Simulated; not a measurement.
## What a change does: single-point calculation on C2H7GaN2

System: C2H7GaN2.
Method of the first run: RKS PBE0-D4/def2-TZVPP.

The geometry comes from this level: PBE0-D4/def2-TZVP. Text and figures count atoms from 1; the logs count them from 0 in places.

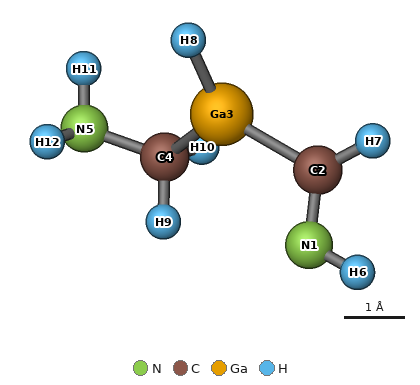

Fig. 1: The structure as given in the input (ball-and-stick view, seen at a tilt; atoms are numbered from 1 in the order of the input). Sticks mark near contacts. Bond lengths as drawn: C–Ga 1.99 Å, C–H 1.09 to 1.10 Å, C–N 1.27 to 1.46 Å, Ga–H 1.58 Å and H–N 1.01 to 1.02 Å.

### Input file, the first run
```yaml
crystal:
  periodic: [false, false, false]
  atoms:
    - {symbol: N, position_ang: [0.281978, 2.366450, 1.047327]}
    - {symbol: C, position_ang: [-0.719537, 1.619450, 1.295048]}
    - {symbol: Ga, position_ang: [-0.475038, -0.256658, 0.670053]}
    - {symbol: C, position_ang: [0.255294, -0.602637, -1.148243]}
    - {symbol: N, position_ang: [0.746975, -1.943942, -1.464904]}
    - {symbol: H, position_ang: [0.168587, 3.308052, 1.434556]}
    - {symbol: H, position_ang: [-1.589050, 1.995493, 1.858401]}
    - {symbol: H, position_ang: [-0.764386, -1.448062, 1.669645]}
    - {symbol: H, position_ang: [1.059474, 0.121059, -1.315199]}
    - {symbol: H, position_ang: [-0.509716, -0.326275, -1.882681]}
    - {symbol: H, position_ang: [0.027836, -2.638510, -1.305673]}
    - {symbol: H, position_ang: [1.517582, -2.194433, -0.858320]}
basis:
  gaussian: {orbitals: def2-TZVPP}
hamiltonian: {xc: pbe0, dispersion: d4}
output: {orbitals: {seedname: orbitals}}
```

Launched with:
```bash
dft run in.yaml --threads 4 --pin off --events-out ev --progress --plain --max-ram 10444MiB
```

Hardware: 4 threads of Arm Neoverse V2, 23 GiB of memory available, shared host.

### Output (the first run)
```
Functional definition: PBE0
  parameter a = 0.25
  parameter kappa = 0.804
  parameter beta = 0.06672455060314922
  exchange = (1 - a)*pbe_x(kappa = kappa, mu = beta*pi^2/3) + a*exact_x
  correlation = pbe_c(beta = beta)
1496 factors; their error is unknown
mean field evaluation 1: about -57520.7451 eV, gradient 7.9e1 eV
mean field evaluation 2: about -57471.8701 eV, gradient 1.4e2 eV
mean field evaluation 4: about -57533.1534 eV, gradient 8.5e0 eV
mean field evaluation 8: about -57533.3817 eV, gradient 1.5e-1 eV
mean field evaluation 16: about -57533.5684 eV, gradient 3.5e-4 eV
mean field -57533.56844110 eV, -2114.3196425570 hartree, gradient 3.5e-5 eV, S^2 0.000000; 0 other end points of the search recorded, 0 dependent functions left out
reference -57533.56847511 eV, -2114.3196438070 hartree; 32, 32 occupied and 238, 238 virtual orbitals, 1496 factors
Total energy: -57533.76489860 eV, -2114.3268622369 hartree
```

For the second run the input was changed thus:
```diff
-  gaussian: {orbitals: def2-TZVPP}
+  gaussian: {orbitals: def2-SVP}
```

Predict how the results change.

The total energy of the second run is 292.0 kcal/mol higher, which measures the change of settings and not a stability. The HOMO goes from −5.98 to −5.76 eV. The LUMO goes from −1.57 to −1.45 eV. The basis functions go from 270 to 123.

### Output (the second run)
```
Functional definition: PBE0
  parameter a = 0.25
  parameter kappa = 0.804
  parameter beta = 0.06672455060314922
  exchange = (1 - a)*pbe_x(kappa = kappa, mu = beta*pi^2/3) + a*exact_x
  correlation = pbe_c(beta = beta)
1265 factors; integrals over basis functions are off by at most 1.2e-3 eV
mean field evaluation 1: about -57511.3323 eV, gradient 6.5e1 eV
mean field evaluation 2: about -57479.3880 eV, gradient 1.2e2 eV
mean field evaluation 4: about -57520.6166 eV, gradient 5.7e0 eV
mean field evaluation 8: about -57520.9030 eV, gradient 9.4e-1 eV
mean field evaluation 16: about -57520.9052 eV, gradient 2.9e-4 eV
mean field -57520.90515541 eV, -2113.8542753914 hartree, gradient 9.9e-6 eV, S^2 0.000000; 0 other end points of the search recorded, 0 dependent functions left out
reference -57520.90518773 eV, -2113.8542765793 hartree; 32, 32 occupied and 91, 91 virtual orbitals, 1265 factors
Total energy: -57521.10161122 eV, -2113.8614950093 hartree
```

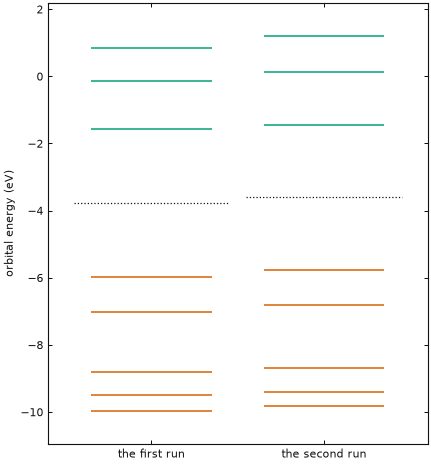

Fig. 2: The five highest filled and three lowest empty orbital energies of the two runs; the dotted lines part filled from empty levels. The HOMO–LUMO gap is 4.41 eV in the first run and 4.32 eV in the second run.

### The two runs side by side

| quantity | the first run | the second run |
| --- | --- | --- |
| outcome | converged | converged |
| total energy (hartree) | −2114.326862 | −2113.861495 |
| HOMO (eV) | −5.98 | −5.76 |
| LUMO (eV) | −1.57 | −1.45 |
| basis functions | 270 | 123 |
| wall time (shared host) | 3.7 s | 1.5 s |
